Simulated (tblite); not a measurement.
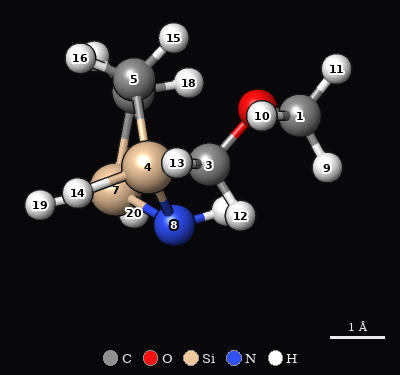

This is the input geometry for a relaxation of C$_{4}$H$_{13}$NOSi$_{2}$. A ball-and-stick model, seen from a free direction.

All numbers below come from GFN2-xTB geometry optimisation, gas phase in tblite.

```xyz
21

C     3.4454    0.5845    0.5830
O     2.0399    0.4740    0.6876
C     1.6345   -0.3479   -0.3355
Si   -0.1787   -0.6391   -0.4067
C    -1.0620   -0.4253    1.2222
C    -2.3592    0.2855    0.9617
Si   -2.7409    0.0983   -0.8667
N    -1.0774    0.4173   -1.5156
H     3.6818    1.0311   -0.3901
H     3.8552   -0.4589    0.6006
H     3.8442    1.1539    1.4502
H     1.9657    0.1284   -1.2953
H     2.1393   -1.3224   -0.2840
H    -0.4073   -2.0228   -0.8675
H    -0.4330    0.0767    1.9912
H    -1.3070   -1.4346    1.6261
H    -3.1858   -0.0812    1.6169
H    -2.2006    1.3787    1.1087
H    -3.0969   -1.3202   -1.1374
H    -3.7273    1.0388   -1.3336
H    -0.8389    1.4020   -1.2616
```

**Predict the outcome.**

H20 moves most after the best rigid fit: 2.19 Å. Largest moves by element: H 2.19 Å, Si 0.86 Å, C 0.52 Å, O 0.45 Å, N 0.40 Å. Among the contacts that change: Si7–N8 1.814 → 1.735 Å, C3–Si4 1.838 → 1.904 Å, Si4–N8 1.776 → 1.731 Å, N8–H21 1.045 → 1.005 Å. Bond angles that change, for instance: Si4–N8–Si7 97.8° → 117.2°, Si4–N8–H21 107.1° → 121.7°, Si7–N8–H21 106.8° → 120.7°. Among other motions, torsion angles change about C6–Si7 by about 80°, C5–C6 by about 70°, C3–Si4 by about 30°. Over 242 geometry steps the energy falls by 21.8 kcal/mol.

The structure at the end:

```xyz
21

C     3.2243    0.9796    0.3326
O     1.8803    0.5873    0.2865
C     1.6916   -0.7019   -0.2537
Si   -0.1836   -1.0331   -0.2825
C    -1.0925   -0.6184    1.3299
C    -2.5098   -0.1691    0.9612
Si   -2.4264    0.8643   -0.6314
N    -1.0281    0.0838   -1.2993
H     3.6669    1.0048   -0.6724
H     3.8178    0.2959    0.9550
H     3.2504    1.9785    0.7648
H     2.1167   -0.7561   -1.2652
H     2.2225   -1.4506    0.3494
H    -0.3909   -2.4222   -0.7415
H    -0.5737    0.2015    1.8282
H    -1.1254   -1.4479    2.0368
H    -3.1226   -1.0531    0.7777
H    -2.9742    0.3621    1.7925
H    -3.5766    0.6665   -1.5201
H    -2.2026    2.2951   -0.3935
H    -0.6733    0.3498   -2.2008
```

After the run, drawn alike:

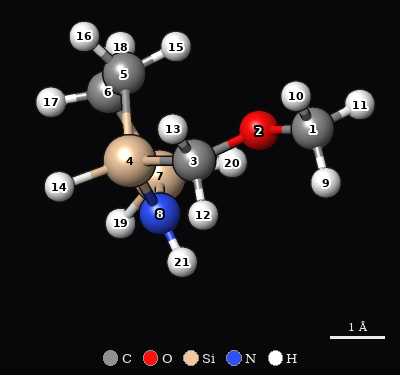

Run time: the GFN2-xTB geometry optimisation behind this (21 atoms in its input) took 2.3 s of wall time on one thread of Intel Xeon Platinum 8488C, with a peak memory of 0.18 GiB. The host was shared with other jobs, which can slow a run.
